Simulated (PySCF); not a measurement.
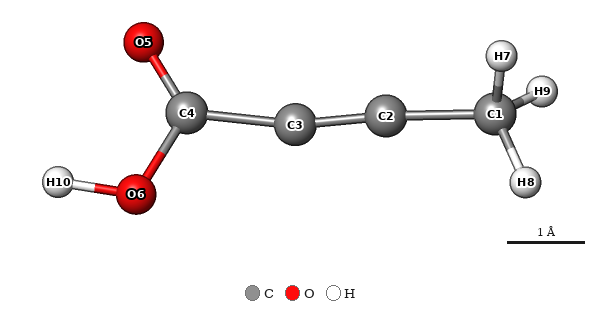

The structure (ball-and-stick view, seen at a tilt; atoms are numbered from 1 in the order of the input). Bond lengths as drawn: C–C 1.20 to 1.46 Å, C–H 1.07 to 1.10 Å, C–O 1.18 to 1.36 Å and H–O 1.04 Å.

## NMR shielding calculation, with input and output: C4H4O2

The run: NMR shielding calculation of C4H4O2 (2-butynoic acid). Method and program: GIAO B3LYP/pcSseg-1 NMR shielding, non-relativistic, gas phase (PySCF 2.14.0).

The geometry comes from this level: GFN2-xTB, MD frame at 8266.5 fs, 300 K. Figures and captions count atoms from 1; the log counts them from 0 in places.

### The input
```
{"job": {"kind": "nmr", "xc": "B3LYP", "basis": "pcSseg-1", "pop": false}, "charge": 0, "multiplicity": 1}
C      5.011806     0.968875     1.412626
C      4.786605     0.541054     2.788180
C      4.676731     0.273014     3.955239
C      4.266748    -0.093445     5.289749
O      3.330218    -0.737087     5.610168
O      5.079517     0.514969     6.199815
H      4.184969     1.612171     1.208634
H      5.881809     1.624447     1.252176
H      4.982294     0.151456     0.701956
H      4.720771     0.330310     7.154114
```

The first line tells a small driver script what to run in PySCF; the rest is the geometry in Å.

Launch command:
```bash
OMP_NUM_THREADS=1 python <driver script> task.json out
```

### Log
```
coarse grid: 9000 points
cycle   1  E = -304.9492989132  dE =  1.040e+00  |g| = 9.961e-01  |ddm| = 3.268e+00
cycle   2  E = -304.5488479976  dE =  4.005e-01  |g| = 1.774e+00  |ddm| = 2.810e+00
cycle   3  E = -305.1052853267  dE = -5.564e-01  |g| = 3.630e-01  |ddm| = 2.195e+00
cycle   4  E = -305.1297464603  dE = -2.446e-02  |g| = 1.023e-01  |ddm| = 3.385e-01
cycle   5  E = -305.1312864456  dE = -1.540e-03  |g| = 3.215e-02  |ddm| = 9.499e-02
cycle   6  E = -305.1315296604  dE = -2.432e-04  |g| = 6.968e-03  |ddm| = 4.394e-02
cycle   7  E = -305.1315348853  dE = -5.225e-06  |g| = 4.976e-03  |ddm| = 8.210e-03
cycle   8  E = -305.1315408577  dE = -5.972e-06  |g| = 9.064e-04  |ddm| = 3.704e-03
final grid: 88736 points
cycle   9  E = -305.2002501374  dE = -2.353e-05  |g| = 5.388e-03  |ddm| = 2.488e-02
cycle  10  E = -305.2002418788  dE =  8.259e-06  |g| = 8.590e-03  |ddm| = 1.217e-02
cycle  11  E = -305.2002555398  dE = -1.366e-05  |g| = 1.735e-03  |ddm| = 8.391e-03
cycle  12  E = -305.2002560975  dE = -5.577e-07  |g| = 3.457e-04  |ddm| = 1.426e-03
cycle  13  E = -305.2002561177  dE = -2.022e-08  |g| = 1.134e-04  |ddm| = 2.729e-04
cycle  14  E = -305.2002561199  dE = -2.212e-09  |g| = 4.594e-05  |ddm| = 9.482e-05
cycle  15  E = -305.2002561203  dE = -4.248e-10  |g| = 1.743e-05  |ddm| = 4.365e-05
```

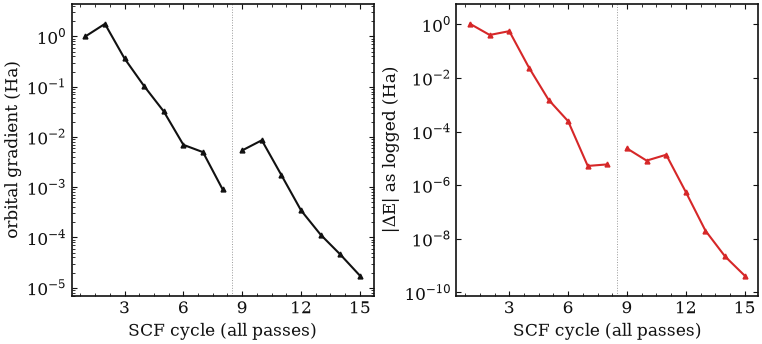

Convergence of the self-consistent field: orbital gradient and size of the energy change against the SCF cycle. The dotted line marks the change from a coarse to the final integration grid. The first 8 cycles use a coarse grid, the final grid takes over at cycle 9, and the field converges after 15 cycles in all.

```
converged SCF energy = -305.2002561203

GIAO shielding tensors (ppm)
atom      isotropic    diamagn.    paramagn.     s11        s22        s33       span
  0 C      178.055     254.043     -75.987    165.322    173.387    195.458     30.136
  1 C       87.475     258.520    -171.045     -4.064     19.734    246.754    250.818
  2 C      104.704     268.470    -163.766     12.572     28.091    273.448    260.877
  3 C       27.491     262.060    -234.569    -73.873     72.343     84.004    157.878
  4 O     -101.367     411.168    -512.535   -313.939   -231.920    241.758    555.697
  5 O       87.272     384.972    -297.700    -59.029     83.060    237.784    296.813
  6 H       30.151      40.890     -10.739     25.206     28.854     36.392     11.186
  7 H       29.454      18.798      10.656     24.720     27.389     36.254     11.534
  8 H       29.918      33.556      -3.638     25.101     27.866     36.787     11.686
  9 H       24.465      21.624       2.841     19.793     22.171     31.431     11.638
```

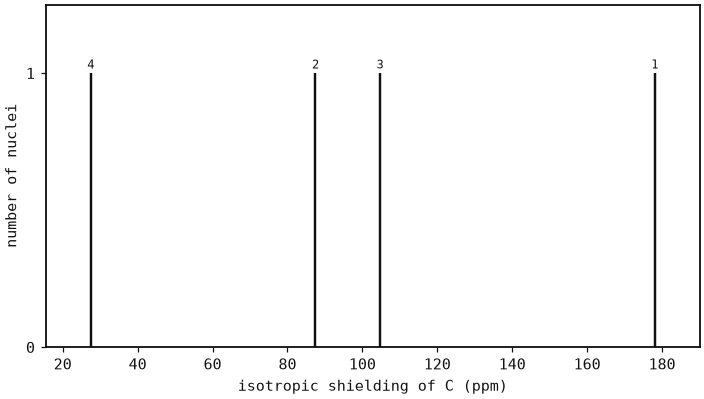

Isotropic shieldings of the carbon nuclei in this fixed geometry, labelled by atom number; shielding grows to the right, so chemical shift grows to the left. The least shielded is C4 (27.5 ppm), the most shielded C1 (178.1 ppm).

### Summary

- outcome: converged
- total energy: −305.200256 hartree
- HOMO: −7.75 eV
- LUMO: −1.19 eV
- dipole moment: 2.36 D
- isotropic shielding, C: 27.5 to 178.1 ppm
- isotropic shielding, O: −101.4 to 87.3 ppm
- isotropic shielding, H: 24.5 to 30.2 ppm
- hardware: 1 CPU thread, shared host
- wall time: 6.4 s
- peak memory: 0.57 GiB

Hardware: one thread of Intel Xeon 6975P-C. The machine was shared with other jobs.
